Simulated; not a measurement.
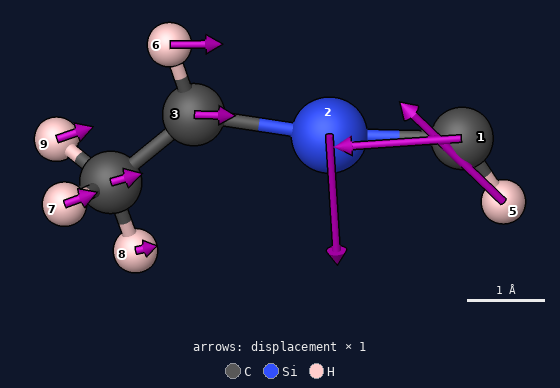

A relaxation of C3H5Si (charge +1). The starting structure is drawn; purple arrows show the displacements, at their true length. The two geometries are superimposed by the best rigid fit.

Style: ball-and-stick. Shown at a tilt.

Level of theory: RKS PBE0-D4/def2-TZVP.

Input file:
```yaml
crystal:
  periodic: [false, false, false]
  atoms:
    - {symbol: C, position_ang: [0.257440, 2.143820, -2.239070]}
    - {symbol: Si, position_ang: [0.156500, 1.087610, -0.863000]}
    - {symbol: C, position_ang: [0.145290, 0.196170, 0.706370]}
    - {symbol: C, position_ang: [-0.194200, -1.213960, 0.925630]}
    - {symbol: H, position_ang: [0.015680, 1.800650, -3.246770]}
    - {symbol: H, position_ang: [0.432600, 0.751510, 1.601810]}
    - {symbol: H, position_ang: [0.663340, -1.727430, 1.382330]}
    - {symbol: H, position_ang: [-0.506560, -1.750680, 0.033440]}
    - {symbol: H, position_ang: [-0.970090, -1.287690, 1.699260]}
basis:
  gaussian: {orbitals: def2-TZVP}
total_charge: 1
hamiltonian: {xc: pbe0, dispersion: d4}
relax: {f_tol: 0.005, max_steps: 200}
```

Command:
```bash
dft run in.yaml --threads 2 --pin off --events-out ev --progress --plain --max-ram 4352MiB
```

Describe the change and its energy.

H5 moves most after the best rigid fit: 2.04 Å. Largest moves by element: H 2.04 Å, Si 1.97 Å, C 1.68 Å. Among the contacts that change: C1–C3 3.533 → 1.360 Å, Si2–C3 1.805 → 2.633 Å, C1–Si2 1.738 → 1.788 Å, C4–H8 1.087 → 1.106 Å. New bonds form, among them: C1–C3 (3.53 → 1.36 Å). Bonds break, among them: Si2–C3 (1.80 → 2.63 Å). Among the angles between lasting bonds that change: Si2–C1–H5 121.8° → 126.9°, H7–C4–H9 103.1° → 106.7°, H7–C4–H8 109.6° → 107.2°. After 37 accepted moves (42 points after the start) the energy has fallen by 4.167 eV. Largest force component: 1.3 eV/Å at the start, 0.0011 eV/Å at the end. The line search rejected the trial steps at points 2, 9, 31, 38, 41 of the run, counted from 0. The run took 2 min on 2 threads of Arm Neoverse V2 (shared host).
